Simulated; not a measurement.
**An O vacancy in rocksalt CdO, 63 atoms, charge +2**

Wanted: path and barrier of the jump (PBEsol and HSE06).

All numbers are computed with the unnamed code (PAW, plane waves).

## Step 1: Starting point

63 atoms (31 O, 32 Cd); a = 9.381 Å, b = 9.381 Å, c = 9.381 Å, α = 90.00°, β = 90.00°, γ = 90.00°. All atoms were shaken off their sites by about 0.02 Å along each axis. Defect site 1: (0.250, 0.500, 0.500).

Plan of the steps: (2) PBEsol relaxation at the single k point (¼, ¼, ¼), on 1 × NVIDIA GB300 Max-Q with 8 threads of Arm Neoverse-V2; (3) HSE06 single point at the single k point (¼, ¼, ¼), on 1 × NVIDIA GB300 Max-Q with 8 threads of Arm Neoverse-V2; (4) PBEsol band at the single k point (¼, ¼, ¼), on 1 × NVIDIA GB300 Max-Q with 8 threads of Arm Neoverse-V2; (5) HSE06 single point at the single k point (¼, ¼, ¼), on 1 × NVIDIA GB300 Max-Q with 8 threads of Arm Neoverse-V2.

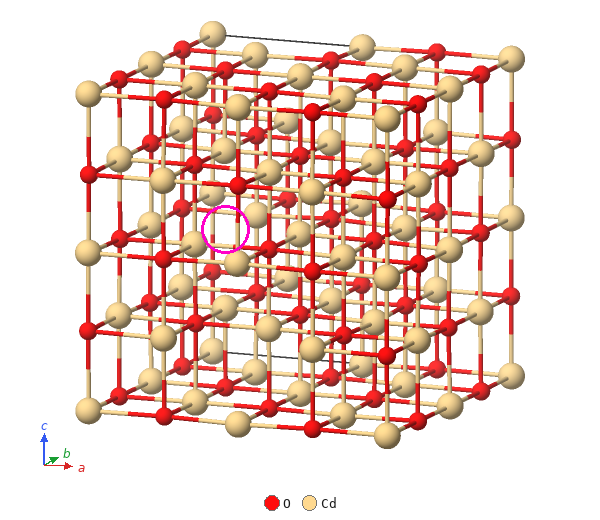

The starting cell, seen slightly off an axis (oxygen red, cadmium orange). Rings mark the defect. Atoms on faces are repeated.

## Step 2: Relaxation of the positions (PBEsol)

in.yaml

```yaml
crystal:
  lattice:
    - [9.381147, 0.000000, 0.000000]
    - [0.000000, 9.381147, 0.000000]
    - [0.000000, 0.000000, 9.381147]
  atoms:
    - { symbol: O, position: [0.251737, 0.004380, 0.002262] }
    - { symbol: O, position: [0.250680, 0.000891, 0.499392] }
    - { symbol: O, position: [0.250440, 0.499371, 0.000561] }
    - { symbol: O, position: [0.750115, 0.000684, 0.002236] }
    - { symbol: O, position: [0.751173, 0.998535, 0.500096] }
    - { symbol: O, position: [0.748397, 0.500757, 0.002594] }
    - { symbol: O, position: [0.749836, 0.497133, 0.502880] }
    - { symbol: O, position: [0.998294, 0.250809, 0.999489] }
    - { symbol: O, position: [0.999587, 0.253893, 0.495691] }
    - { symbol: O, position: [0.001550, 0.751412, 0.999448] }
    - { symbol: O, position: [0.999806, 0.751722, 0.498903] }
    - { symbol: O, position: [0.501607, 0.249263, 0.001167] }
    - { symbol: O, position: [0.500003, 0.250967, 0.502705] }
    - { symbol: O, position: [0.498360, 0.752876, 0.003536] }
    - { symbol: O, position: [0.498953, 0.754254, 0.503680] }
    - { symbol: O, position: [0.999550, 0.997450, 0.253225] }
    - { symbol: O, position: [0.000468, 0.001657, 0.746125] }
    - { symbol: O, position: [0.996555, 0.500891, 0.247577] }
    - { symbol: O, position: [0.001010, 0.498975, 0.751620] }
    - { symbol: O, position: [0.500791, 0.994463, 0.250660] }
    - { symbol: O, position: [0.499106, 0.005704, 0.749665] }
    - { symbol: O, position: [0.501698, 0.497338, 0.250090] }
    - { symbol: O, position: [0.500901, 0.500611, 0.750639] }
    - { symbol: O, position: [0.254032, 0.251461, 0.250027] }
    - { symbol: O, position: [0.250656, 0.250808, 0.749843] }
    - { symbol: O, position: [0.251616, 0.749165, 0.251941] }
    - { symbol: O, position: [0.250801, 0.748336, 0.748557] }
    - { symbol: O, position: [0.750749, 0.249876, 0.251367] }
    - { symbol: O, position: [0.749535, 0.248978, 0.748934] }
    - { symbol: O, position: [0.748739, 0.751461, 0.250617] }
    - { symbol: O, position: [0.749484, 0.748986, 0.746908] }
    - { symbol: Cd, position: [0.999459, 0.001397, 0.000659] }
    - { symbol: Cd, position: [0.999133, 0.999852, 0.499663] }
    - { symbol: Cd, position: [0.002596, 0.499120, 0.000924] }
    - { symbol: Cd, position: [0.000936, 0.499398, 0.493754] }
    - { symbol: Cd, position: [0.502114, 0.997712, 0.998520] }
    - { symbol: Cd, position: [0.497051, 0.001895, 0.504894] }
    - { symbol: Cd, position: [0.501183, 0.500159, 0.000940] }
    - { symbol: Cd, position: [0.498677, 0.499474, 0.503968] }
    - { symbol: Cd, position: [0.252119, 0.252861, 0.000354] }
    - { symbol: Cd, position: [0.251293, 0.248042, 0.500309] }
    - { symbol: Cd, position: [0.247254, 0.747495, 0.001808] }
    - { symbol: Cd, position: [0.249818, 0.753759, 0.495756] }
    - { symbol: Cd, position: [0.747405, 0.254353, 0.996852] }
    - { symbol: Cd, position: [0.748975, 0.250719, 0.497105] }
    - { symbol: Cd, position: [0.746892, 0.751623, 0.000822] }
    - { symbol: Cd, position: [0.748192, 0.748159, 0.495967] }
    - { symbol: Cd, position: [0.250669, 0.999544, 0.249933] }
    - { symbol: Cd, position: [0.247653, 0.003462, 0.746698] }
    - { symbol: Cd, position: [0.250340, 0.497788, 0.250825] }
    - { symbol: Cd, position: [0.247330, 0.498440, 0.747525] }
    - { symbol: Cd, position: [0.750280, 0.999531, 0.253655] }
    - { symbol: Cd, position: [0.748440, 0.001481, 0.750075] }
    - { symbol: Cd, position: [0.752204, 0.496346, 0.245637] }
    - { symbol: Cd, position: [0.748905, 0.500043, 0.751806] }
    - { symbol: Cd, position: [0.995971, 0.252511, 0.253997] }
    - { symbol: Cd, position: [0.999798, 0.250245, 0.748387] }
    - { symbol: Cd, position: [0.998880, 0.750399, 0.250403] }
    - { symbol: Cd, position: [0.002372, 0.749923, 0.750090] }
    - { symbol: Cd, position: [0.498601, 0.251379, 0.251795] }
    - { symbol: Cd, position: [0.501990, 0.250686, 0.745921] }
    - { symbol: Cd, position: [0.502960, 0.750317, 0.246786] }
    - { symbol: Cd, position: [0.499226, 0.747251, 0.745949] }
  symmetry: { detect: false }
kpoints:
  mp_grid: { grid: [1, 1, 1], shift: [0.25, 0.25, 0.25] }
hamiltonian:
  xc: pbesol
total_charge: 2
scf:
  occupations: { method: fermi_dirac, width: 0.01 }
relax:
  f_tol: 0.03
  max_steps: 80
  escape_saddle: false
  adjacent_minimum: "off"
output:
  forces: true
  eigenvalues: true
  populations: true
  charged_corrections: { epsilon: 21 }
```

Launch:

```bash
dft run in.yaml --threads 8 --pin off --max-ram 118750MiB --runs-dir r --events-out ev --progress --plain --backend cuda --devices 0,
```

The log of this run was not kept. Its report gave:

| item | value |
| --- | --- |
| plane waves | 16135 |
| k points | 1 |
| bands | 495 |
| electrons | 824 |
| SCF iterations of the last step | 6 |
| free energy (eV) | -279289.3479 |
| E at zero smearing (eV) | -279289.3479 |
| Fermi energy (eV) | 12.776 |
| largest force (eV/Å) | 0.025 on atom 26 |
| monopole term (eV) | 0.415 |

Wall time 4.7 s (1 × NVIDIA GB300 Max-Q with 8 threads of Arm Neoverse-V2, shared host); peak host memory 2 GiB.

The walk:

```csv
accepted step,energy change (eV),largest force component (eV/Å),SCF cycles
1,0.000,0.771,6
2,-0.780,0.251,6
3,-0.865,0.023,6
4,-0.865,0.023,6
```

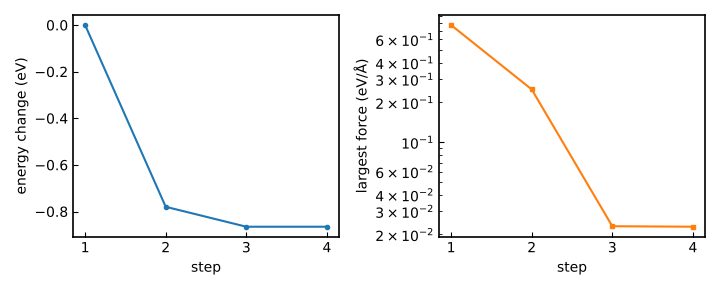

Energy and largest force component along the relaxation.

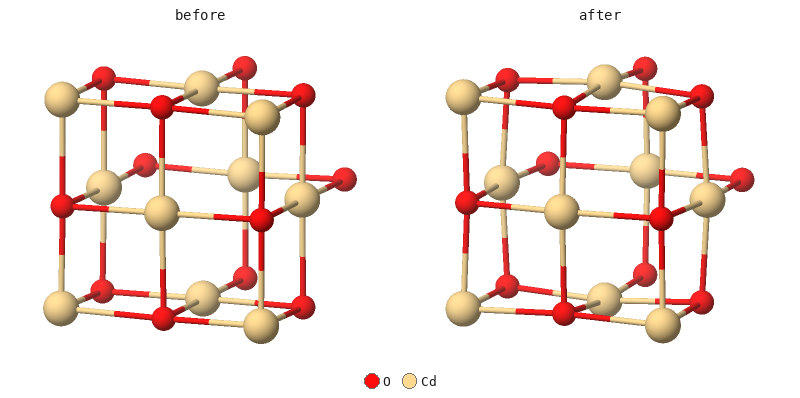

Close-up of the defect before (left) and after (right) the relaxation.

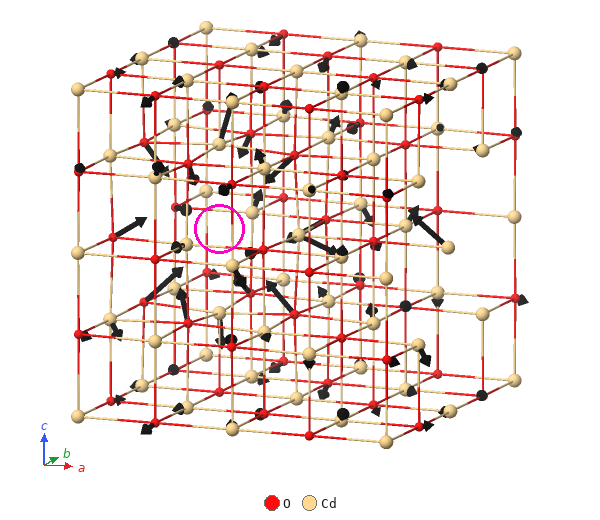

The relaxed cell; black arrows show the larger shifts of the atoms, drawn 14 times longer.

The shell about the vacant site (Å):

| atom | before (Å) | after (Å) | own shift (Å) |
| --- | --- | --- | --- |
| Cd41 | 2.364 | 2.417 | 0.055 |
| Cd39 | 2.333 | 2.420 | 0.095 |
| Cd51 | 2.322 | 2.420 | 0.103 |
| Cd50 | 2.338 | 2.421 | 0.087 |
| Cd35 | 2.337 | 2.421 | 0.103 |
| Cd43 | 2.381 | 2.423 | 0.058 |
| O9 | 3.294 | 3.230 | 0.079 |
| O24 | 3.307 | 3.230 | 0.086 |

At the single k point (¼, ¼, ¼) the filled levels end at 12.379 eV and the empty ones begin at 13.163 eV, a spacing of 0.78 eV.

## Step 3: Single point with HSE06

in.yaml

```yaml
crystal:
  lattice:
    - [9.381147, 0.000000, 0.000000]
    - [0.000000, 9.381147, 0.000000]
    - [0.000000, 0.000000, 9.381147]
  atoms:
    - { symbol: O, position: [0.249907, 0.000343, 0.000017] }
    - { symbol: O, position: [0.249829, 0.000287, 0.499917] }
    - { symbol: O, position: [0.250105, 0.500159, 0.999963] }
    - { symbol: O, position: [0.749885, 0.000222, 0.999887] }
    - { symbol: O, position: [0.749952, 0.000320, 0.499862] }
    - { symbol: O, position: [0.749834, 0.500401, 0.999842] }
    - { symbol: O, position: [0.749943, 0.500221, 0.499931] }
    - { symbol: O, position: [0.001406, 0.251838, 0.999747] }
    - { symbol: O, position: [0.006332, 0.256819, 0.499848] }
    - { symbol: O, position: [0.001794, 0.748742, 0.000045] }
    - { symbol: O, position: [0.006250, 0.743738, 0.499879] }
    - { symbol: O, position: [0.498312, 0.252029, 0.999912] }
    - { symbol: O, position: [0.493518, 0.256592, 0.499879] }
    - { symbol: O, position: [0.498254, 0.748845, 0.999954] }
    - { symbol: O, position: [0.493631, 0.744012, 0.500003] }
    - { symbol: O, position: [0.001540, 0.000235, 0.251601] }
    - { symbol: O, position: [0.001674, 0.000276, 0.748152] }
    - { symbol: O, position: [0.005987, 0.500179, 0.255965] }
    - { symbol: O, position: [0.006287, 0.500291, 0.743781] }
    - { symbol: O, position: [0.498036, 0.000302, 0.251571] }
    - { symbol: O, position: [0.498240, 0.000312, 0.748247] }
    - { symbol: O, position: [0.493687, 0.500308, 0.256238] }
    - { symbol: O, position: [0.493690, 0.500360, 0.743413] }
    - { symbol: O, position: [0.249857, 0.256811, 0.256266] }
    - { symbol: O, position: [0.249967, 0.256533, 0.743620] }
    - { symbol: O, position: [0.249952, 0.743761, 0.256385] }
    - { symbol: O, position: [0.249930, 0.743812, 0.743524] }
    - { symbol: O, position: [0.749846, 0.251887, 0.251518] }
    - { symbol: O, position: [0.749826, 0.251861, 0.748203] }
    - { symbol: O, position: [0.749905, 0.748786, 0.251545] }
    - { symbol: O, position: [0.750031, 0.748779, 0.748270] }
    - { symbol: Cd, position: [0.999304, 0.000337, 0.999890] }
    - { symbol: Cd, position: [0.999083, 0.000242, 0.499892] }
    - { symbol: Cd, position: [0.999113, 0.500254, 0.999894] }
    - { symbol: Cd, position: [0.991903, 0.500304, 0.499876] }
    - { symbol: Cd, position: [0.500534, 0.000328, 0.999893] }
    - { symbol: Cd, position: [0.500743, 0.000349, 0.499963] }
    - { symbol: Cd, position: [0.500780, 0.500405, 0.999957] }
    - { symbol: Cd, position: [0.507947, 0.500285, 0.499850] }
    - { symbol: Cd, position: [0.249885, 0.249428, 0.999895] }
    - { symbol: Cd, position: [0.249975, 0.242319, 0.499958] }
    - { symbol: Cd, position: [0.249981, 0.751109, 0.999949] }
    - { symbol: Cd, position: [0.249939, 0.758264, 0.499944] }
    - { symbol: Cd, position: [0.749910, 0.249720, 0.999889] }
    - { symbol: Cd, position: [0.749856, 0.249484, 0.499868] }
    - { symbol: Cd, position: [0.749947, 0.750936, 0.999935] }
    - { symbol: Cd, position: [0.749964, 0.751130, 0.499920] }
    - { symbol: Cd, position: [0.249844, 0.000286, 0.249115] }
    - { symbol: Cd, position: [0.249978, 0.000312, 0.750756] }
    - { symbol: Cd, position: [0.249873, 0.500293, 0.241944] }
    - { symbol: Cd, position: [0.249966, 0.500203, 0.757993] }
    - { symbol: Cd, position: [0.749861, 0.000321, 0.249299] }
    - { symbol: Cd, position: [0.749959, 0.000271, 0.750518] }
    - { symbol: Cd, position: [0.749842, 0.500273, 0.249041] }
    - { symbol: Cd, position: [0.750018, 0.500328, 0.750721] }
    - { symbol: Cd, position: [0.999614, 0.249967, 0.249619] }
    - { symbol: Cd, position: [0.999620, 0.250022, 0.750091] }
    - { symbol: Cd, position: [0.999638, 0.750499, 0.249674] }
    - { symbol: Cd, position: [0.999716, 0.750513, 0.750215] }
    - { symbol: Cd, position: [0.500114, 0.250045, 0.249618] }
    - { symbol: Cd, position: [0.500230, 0.250033, 0.750183] }
    - { symbol: Cd, position: [0.500204, 0.750615, 0.249692] }
    - { symbol: Cd, position: [0.500198, 0.750533, 0.750173] }
  symmetry: { detect: false }
kpoints:
  mp_grid: { grid: [1, 1, 1], shift: [0.25, 0.25, 0.25] }
hamiltonian:
  xc: hse06
total_charge: 2
scf:
  occupations: { method: fermi_dirac, width: 0.01 }
output:
  forces: true
  eigenvalues: true
  populations: true
  charged_corrections: { epsilon: 21 }
  eigenstates: { kpoints: [[0.25, 0.25, 0.25]], e_range: [-6.0, 6.0], localisation: true }
```

Launch:

```bash
dft run in.yaml --threads 8 --pin off --max-ram 118750MiB --runs-dir r --events-out ev --progress --plain --backend cuda --devices 0,
```

What it wrote:

```text
Pseudopotentials: kind: paw
Functional definition: HSE06
  parameter a = 0.25
  parameter omega = 0.11/bohr
  exchange = pbe_x - a*pbe_x_sr(omega) + a*exact_x_sr(omega)
  correlation = pbe_c
Crystal: 63 atoms, lattice volume = 825.596 Å³
Basis set: ecut = 420 eV, 16135 PW (Γ), exchange–correlation on 128×128×128 points (8 copies of the dense FFT grid, shifted against one another)
Bands: 495, of which v1, the nominal top of the filled ones, is band 412 counted from 1 (411 counted from 0)
Symmetry: 1 space group operations
k-points: 1
Non-local potential: O, projectors of the file, l = 0: 2, l = 1: 2, l = 2: 1
Non-local potential: Cd, projectors of the file, l = 0: 3, l = 1: 2, l = 2: 2, l = 3: 1
PAW form: soft (Blöchl's): semilocal exchange-correlation on the pseudo side does not see the compensation charge
PAW frozen core: O, regenerated for the run's functional, and the local potential with it (the file was generated under x = pbe(κ = 0.804, μ = 0.2195149727645171), c = pbe(β = 0.06672455060314922))
PAW frozen core: Cd, regenerated for the run's functional, and the local potential with it (the file was generated under x = pbe(κ = 0.804, μ = 0.2195149727645171), c = pbe(β = 0.06672455060314922))
PAW one-centre angular grid: O, 110 points (default); XC on 96 Gauss nodes
PAW one-centre angular grid: Cd, 590 points (default); XC on 64 Gauss nodes
Initial density: superposition of atomic densities (neutral atoms scaled as one to the charged cell's electrons: chi_scale 0, normalization atom), corrected by the library's trained network
Initial wavefunctions: pseudopotential atomic-orbital guess
Functional: x = pbe(κ = 0.804, μ = 0.2195149727645171), c = pbe(β = 0.06672455060314922), warm-up for x = pbe(κ = 0.804, μ = 0.2195149727645171) + 0.25 (exact − pbe) at short range (hse, ω = 0.20786987370883472 Å⁻¹), c = pbe(β = 0.06672455060314922); HSE06 as pw.x's `hse` composes it (authors' and Libxc's form: `xc: wpbeh`)
SCF iter   1: F=—  HF=-281745.615098 eV  |F-HF|=—  |Δ(HF+E_count)|=         —  Δρ=1.44e-2  dr2=2.19e0  ethr=1.77e-3  ⟨swp⟩=20.0  Hψ=2060  notcnv=3
preconditioner: auto → none  [insulator: Δε(μ)=0.948 eV  Ē_g=13.661 eV  σ=0.010 eV  W_gap=1.00  n_scr=256 (ndim 8)  ℏωp=30.8 eV  f_vac=0.001  D(μ)=0.00/eV (n_scr^D=0)]
iter 2 solved again at ethr=2.57e-5 eV; its pass at ethr=2.66e-4 eV (dr2=2.11e-1 eV) is discarded
SCF iter   2: F=—  HF=-281744.959873 eV  |F-HF|=—  |Δ(HF+E_count)|=   6.55e-1  Δρ=4.98e-3  dr2=2.12e-1  ethr=2.57e-5  ⟨swp⟩=5.0  Hψ=2399  notcnv=0  defer=8
[... 3 lines left out ...]
SCF 1 stopped early in 5 iterations: F = -281744.905219 eV  dr2 = 6.98e-5
Initial density: handed on by an earlier stage of this run
Initial wavefunctions: those handed on with the density
Functional: x = pbe(κ = 0.804, μ = 0.2195149727645171) + 0.25 (exact − pbe) at short range (hse, ω = 0.20786987370883472 Å⁻¹), c = pbe(β = 0.06672455060314922); HSE06 as pw.x's `hse` composes it (authors' and Libxc's form: `xc: wpbeh`)
[... 1 line left out ...]
Frozen-core exchange: fock
[... 9 lines left out ...]
SCF 2 stopped early in 8 iterations: F = -281855.426525 eV  dr2 = 2.04e-5
  Residual-converged pass: ⟨swp⟩=3.0  Hψ=1160  notcnv=0  max |occ|·‖R‖ = 4.4e-6 eV (tolerance 6.7e-6 eV)  dr2=2.04e-5  dr2_onsite=1.39e-6  max |Δocc| = 0.0e0
hybrid outer 1: dexx = +3.940e-1 eV, tail = 6.43e-4 eV
[... 5 lines left out ...]
SCF iter   5: F=—  HF=-281855.422273 eV  |F-HF|=—  |Δ(HF+E_count)|=   2.09e-7  Δρ=2.78e-6  dr2=5.71e-8  ethr=1.18e-10  ⟨swp⟩=4.0  Hψ=1000  notcnv=0
SCF iter   6: F=—  HF=-281855.422273 eV  |F-HF|=—  |Δ(HF+E_count)|=   2.30e-7  Δρ=4.03e-6  dr2=1.54e-7  ethr=1.04e-11 (applied; sched 2.20e-12)  ⟨swp⟩=7.0  Hψ=1221  notcnv=0  defer=5
SCF iter   7: F=-281855.422273 eV  HF=-281855.422273 eV  |F-HF|=8.32e-9  |Δ(HF+E_count)|=   3.21e-8  Δρ=9.28e-7  dr2=9.02e-9  ethr=1.05e-11 (applied; sched 2.20e-12)  ⟨swp⟩=5.0  Hψ=1021  notcnv=0  defer=5
SCF 3 converged in 7 iterations: F = -281855.422273 eV  dr2 = 9.02e-9
[... 52 lines left out ...]
  atom  19  O      0.02185892    -0.00164840    -0.02889880
  atom  20  O     -0.00264859     0.00143403     0.01127529
  atom  21  O     -0.00648781    -0.00003014    -0.00643108
  atom  22  O     -0.02457658     0.00173867     0.02590293
  atom  23  O     -0.03090505     0.00143532    -0.02097604
  atom  24  O     -0.00496125     0.02315083     0.02705600
  atom  25  O     -0.00135092     0.02916823    -0.02414120
  atom  26  O     -0.00170256    -0.02213088     0.02207815
  atom  27  O      0.00394493    -0.02349225    -0.02421893
  atom  28  O     -0.00061487     0.00580655     0.00787071
  atom  29  O      0.00539923     0.01175842    -0.00905384
  atom  30  O     -0.00078117    -0.01435018     0.01128520
  atom  31  O      0.00094005    -0.01170334    -0.00658897
  atom  32  Cd    -0.00298734    -0.00278672     0.00108248
  atom  33  Cd    -0.00735952    -0.00223881     0.00026762
  atom  34  Cd    -0.00838613     0.00215511    -0.00267908
  atom  35  Cd    -0.17895279     0.00217716     0.00419942
  atom  36  Cd     0.00167595     0.00149476     0.00029397
  atom  37  Cd     0.00704400     0.00113476    -0.00325847
  atom  38  Cd     0.00777349    -0.00307625     0.00127260
  atom  39  Cd     0.17937745    -0.00261560    -0.00388460
  atom  40  Cd     0.00162934    -0.00703060    -0.00296076
  atom  41  Cd     0.00048688    -0.18188074     0.00267444
  atom  42  Cd    -0.00059513     0.00884877     0.00466144
  atom  43  Cd    -0.00381550     0.18073792    -0.00458184
  atom  44  Cd    -0.00162102    -0.00450535     0.00036910
  atom  45  Cd    -0.00201445    -0.01002458    -0.00009054
  atom  46  Cd     0.00128493     0.00294230    -0.00212061
  atom  47  Cd     0.00140021     0.00768629    -0.00030744
  atom  48  Cd     0.00053647    -0.00486676    -0.00731297
  atom  49  Cd    -0.00244055     0.00151899     0.00869236
  atom  50  Cd     0.00430155     0.00443121    -0.18091790
  atom  51  Cd    -0.00303277    -0.00470453     0.17746954
  atom  52  Cd     0.00002083     0.00092967    -0.00414483
  atom  53  Cd    -0.00226214     0.00012200     0.00189020
  atom  54  Cd    -0.00134415     0.00220513    -0.00760800
  atom  55  Cd     0.00001494    -0.00064251     0.00853230
  atom  56  Cd    -0.00144492     0.00141014    -0.00196806
  atom  57  Cd    -0.00056211    -0.00248638     0.00489927
  atom  58  Cd    -0.00109075     0.00473455    -0.00396342
  atom  59  Cd    -0.00378776     0.00402647     0.00262665
  atom  60  Cd     0.00492313    -0.00270894    -0.00288220
  atom  61  Cd     0.00013391    -0.00163810     0.00271739
  atom  62  Cd     0.00004860     0.00060641    -0.00308549
  atom  63  Cd     0.00289707     0.00312501     0.00164609
  max |Σ_I F_I| component: 2.84e-5 eV/Å
--- Charged-cell corrections in eV (Makov–Payne, q = +2.000 e, ε = 21.000) ---
  F (periodic)     = -281855.422273  (uncorrected; the corrections below are reported, never added to it)
  E_corr1          = +0.414774  (monopole, q²α_M/2εL)
  F Makov-Payne    = -281855.007499  (F + E_corr1; no measured alignment; for a localised charge, not one spread in a band: unchecked)
--- Band table (eV) ---
[... 1 line left out ...]
--- Löwdin populations: 63 sites ---
  site symbol       q [e]
     0      O      7.2264
     1      O      7.2584
     2      O      7.2585
     3      O      7.2292
     4      O      7.2264
     5      O      7.2264
     6      O      7.2585
     7      O      7.2290
     8      O      7.2193
     9      O      7.2287
    10      O      7.2196
    11      O      7.2287
    12      O      7.2197
    13      O      7.2290
    14      O      7.2195
    15      O      7.2289
    16      O      7.2287
    17      O      7.2196
    18      O      7.2198
    19      O      7.2287
    20      O      7.2290
    21      O      7.2197
    22      O      7.2194
    23      O      7.2194
    24      O      7.2197
    25      O      7.2196
    26      O      7.2194
    27      O      7.2290
    28      O      7.2287
    29      O      7.2287
    30      O      7.2289
    31     Cd     18.5680
    32     Cd     18.5712
    33     Cd     18.5712
    34     Cd     18.5946
    35     Cd     18.5680
    36     Cd     18.5712
    37     Cd     18.5712
    38     Cd     18.5946
    39     Cd     18.5712
    40     Cd     18.5945
    41     Cd     18.5712
    42     Cd     18.5945
    43     Cd     18.5680
    44     Cd     18.5712
    45     Cd     18.5680
    46     Cd     18.5712
    47     Cd     18.5712
    48     Cd     18.5712
    49     Cd     18.5946
    50     Cd     18.5946
    51     Cd     18.5680
    52     Cd     18.5680
    53     Cd     18.5711
    54     Cd     18.5712
    55     Cd     18.5674
    56     Cd     18.5673
    57     Cd     18.5672
    58     Cd     18.5673
    59     Cd     18.5672
    60     Cd     18.5672
    61     Cd     18.5673
    62     Cd     18.5673
  spilling = 0.006757 (of n_electrons = 824.000000)
```

Run time: 31 s. Hardware: 1 × NVIDIA GB300 Max-Q with 8 threads of Arm Neoverse-V2, shared host; peak host memory 3.5 GiB.

At the single k point (¼, ¼, ¼) the filled levels end at 11.517 eV and the empty ones begin at 13.490 eV, a spacing of 1.97 eV.

The states next to the gap (eigenstates.tsv), from the top filled level:

```csv
level (eV),spin,filling,atoms sharing it,main element,its share,largest atom
-0.24,both,2.00,36.0,O,0.81,–
-0.15,both,2.00,34.3,O,0.82,–
-0.09,both,2.00,29.7,O,0.83,–
-0.09,both,2.00,29.6,O,0.82,–
0.00,both,2.00,36.9,O,0.84,–
0.00,both,2.00,32.1,O,0.83,–
0.00,both,2.00,32.1,O,0.83,–
1.97,both,0.00,49.2,O,0.51,–
```

The largest force by HSE06 is 0.18 eV/Å, on Cd41: the geometry is not this level's minimum.

(Part 1 of 3 ends here.)
